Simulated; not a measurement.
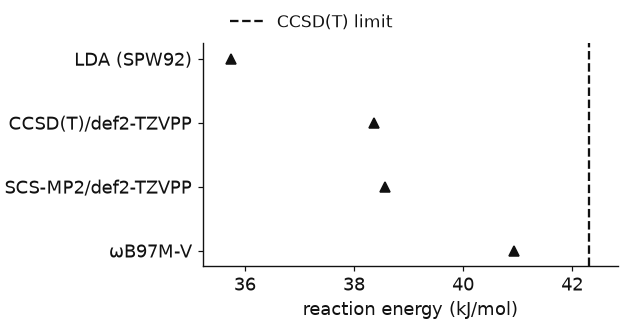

Electronic reaction energy of CH₈OSSi₂ ([SiH3]OC[SiH2]S) + BH₃O (BO) → CH₇BO₂Si (BOCO[SiH3]) + SiH₄S ([SiH3]S) (SMILES in brackets) at several levels (functionals in def2-TZVPP unless a basis is named), isolated molecules at PBE0-D4 triple-zeta geometries, minima by their frequencies, no zero-point or thermal terms. The line is frozen-core CCSD(T) at the basis limit (MP2 extrapolated from triple and quadruple zeta, plus CCSD(T) less MP2 in a smaller set). The distance of CCSD(T)/def2-TZVPP and SCS-MP2/def2-TZVPP to the limit includes basis error.

> What range do the values span, the line included?

From 35.7 kJ/mol (LDA (SPW92)) to 42.3 kJ/mol (CCSD(T) limit).

> Which level comes closest to the line (CCSD(T) limit), and which misses most?

Closest ωB97M-V (40.9 kJ/mol), against 42.3 kJ/mol; farthest LDA (SPW92) (35.7 kJ/mol).

Known limits of this run: one conformer of each flexible molecule.
